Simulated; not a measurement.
## Electronic structure of CH2F2OS in real space

```
atom    x (Å)   y (Å)    z (Å)
   C  -0.8377  1.0757  -2.8184
   F  -1.4232  1.7925  -3.8142
   F   0.3430  0.6213  -3.2692
   O  -0.5409  1.9015  -1.7441
   S  -1.9033  2.3975  -0.8543
   H  -1.4967  0.2433  -2.5530
   H  -2.3033  3.4003  -1.6741
```

Geometry: B3LYP/6-31G*.

All numbers below come from an electronic-structure code, isolated molecule in a Gaussian basis; Kohn-Sham density functional theory, functional PBE0.

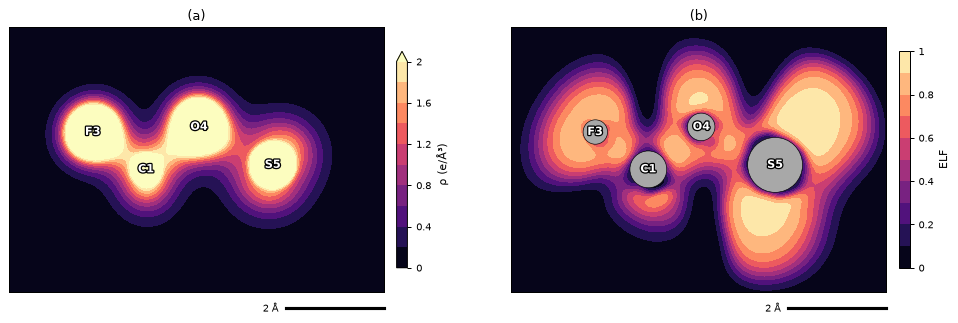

Figure 1. (a) total electron density; (b) electron localisation function on the plane of atoms C1, O4 and S5. Grey discs cover the atomic cores in the ELF map.

Interpret the plot.

Answer.
- The section cuts through C, F, O and S sites.
- C–F (1.34 Å): the density is about 2.3 e/Å³ at the midpoint; the ELF peaks at about 0.85 between the atoms, as expected for a shared but strongly polarised pair.
- C–O (1.39 Å): ρ at the midpoint is about 2.3 e/Å³, with its minimum of 2 e/Å³ about 0.5 Å from C; the ELF peaks at about 0.90 between the atoms (a shared but strongly polarised pair).
- S–O (1.70 Å): the density is about 1.3 e/Å³ at the midpoint; the ELF peaks at about 0.80 between the atoms: a shared but strongly polarised pair.
- The ELF also peaks beside S5, F3 and O4, away from the bonds: lone-pair regions.

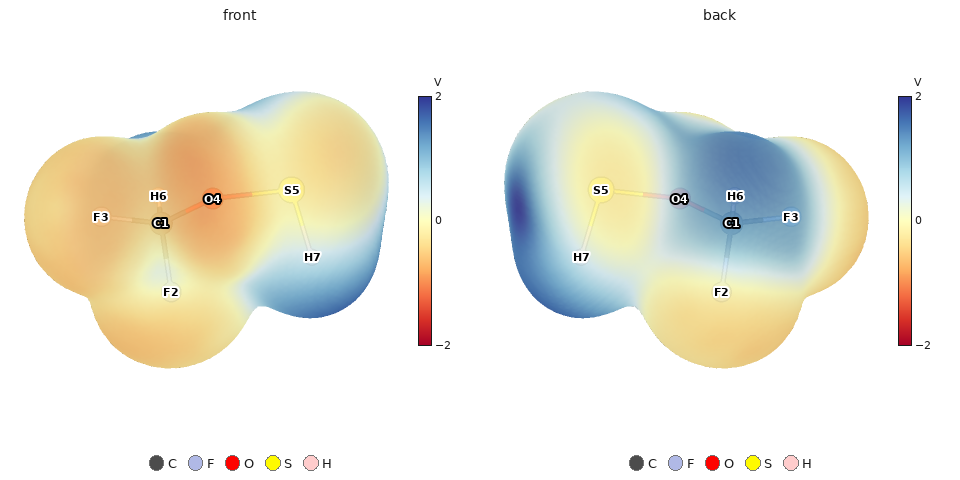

Figure 2. The molecular electrostatic potential painted on the density surface at 0.002 e/bohr³, seen from the front and from behind; the colour scale runs from red (negative) to blue (positive).

Which sites attract a positive test charge, and which a negative one?

Answer. A positive charge is drawn to the negative regions and a negative charge to the positive ones. The most negative region (about −0.8 V) lies over O4, the most positive (about +1.8 V) over S5.

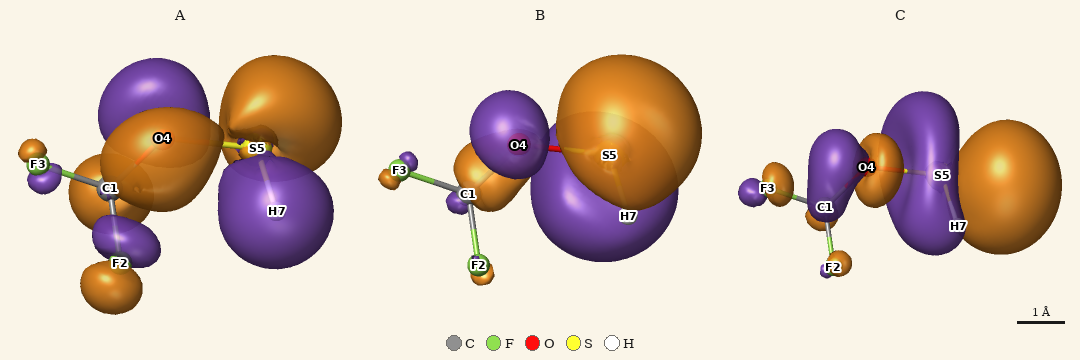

Figure 3. Three frontier orbitals at ±0.08 Å⁻³ᐟ² (orange and purple are the two phases), in no order.

Order the three orbitals by energy and name them.

Answer. A is the HOMO−1 (−9.66 eV). Its weight (Hirshfeld) is mainly on O4 (about 50 %), S5 (about 30 %) and H7 (about 10 %). B is the HOMO (−7.87 eV). Its weight (Hirshfeld) is mainly on S5 (about 80 %) and O4 (about 10 %); largely a lone pair of S5. C is the LUMO (−1.58 eV). Its weight (Hirshfeld) is mainly on S5 (about 65 %), O4 (about 20 %) and H7 (about 5 %).

What is the HOMO–LUMO gap?

Answer. 6.29 eV between the orbital energies.

The run behind this (7 atoms in its input) needed 12 s (wall time) on one thread of AMD EPYC (Zen 3). Command: `dft run input.yaml --threads 1 --pin off --max-ram 2610MiB --events-out events.jsonl --progress --plain --runs-dir runs`. The host was shared, and the program was a development build.
